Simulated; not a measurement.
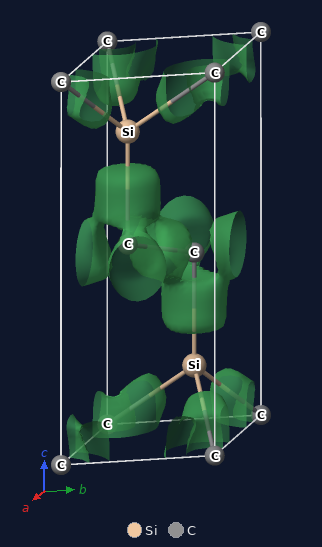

Si2C3. Isosurface of the ELF at 0.7 (green), seen slightly off an axis. Core shells and regions of very low density are left out. Sticks mark near contacts.

Space group P-3m1; a structure generated by program, which may or may not match a known phase.

All numbers below come from DFT PBE, scalar-relativistic, plane waves, PAW.

> Where are the electrons localised?

The surface consists of one region on C in which the atom's valence shell and bonds are merged and sheets that run through the cell in two directions, counted in one cell of 5 atoms. Regions shared between cells count once.

Values along some short contacts:
C–C (1.63 Å): the ELF peaks at about 0.95 between the atoms. Si–C (1.97 Å): the ELF peaks at about 0.85 between the atoms.

Cost: the PBE single point behind this (5 atoms in its input) took 2.6 min of wall time on one thread of AMD EPYC (Zen 3), with a peak memory of 0.5 GiB. The host was shared with other jobs. The program was a development build.
